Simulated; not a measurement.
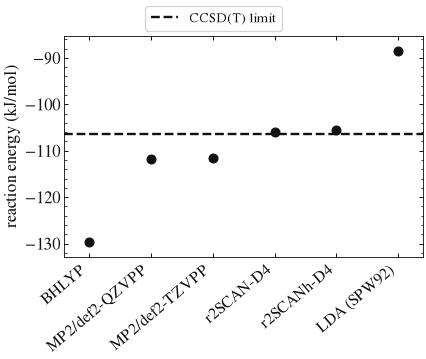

Electronic reaction energy of Si₃H₇OF (O[SiH](F)[SiH2][SiH3]) + HF (F) → Si₂H₄OF₂ (O[SiH](F)[SiH2]F) + SiH₄ ([SiH4]) (SMILES in brackets) at several levels (functionals in def2-TZVPP unless a basis is named), isolated molecules at PBE0-D4 triple-zeta geometries, minima by their frequencies, no zero-point or thermal terms. The line is frozen-core CCSD(T) at the basis limit (MP2 extrapolated from triple and quadruple zeta, plus CCSD(T) less MP2 in a smaller set). No dispersion term is added to BHLYP. The distance of MP2/def2-QZVPP and MP2/def2-TZVPP to the limit includes basis error.

Which level comes closest to the line (CCSD(T) limit), and which misses most?

Answer. Closest r2SCAN-D4 (−105.9 kJ/mol), against −106.3 kJ/mol; farthest BHLYP (−129.7 kJ/mol).

Give the values.

Answer.
| level | kJ/mol | less CCSD(T) limit |
| --- | --- | --- |
| BHLYP | −129.7 | −23.4 |
| MP2/def2-QZVPP | −111.9 | −5.5 |
| MP2/def2-TZVPP | −111.6 | −5.3 |
| r2SCAN-D4 | −105.9 | 0.5 |
| r2SCANh-D4 | −105.5 | 0.8 |
| LDA (SPW92) | −88.5 | 17.8 |
| CCSD(T) limit | −106.3 | 0.0 |

Note: one conformer of each flexible molecule.
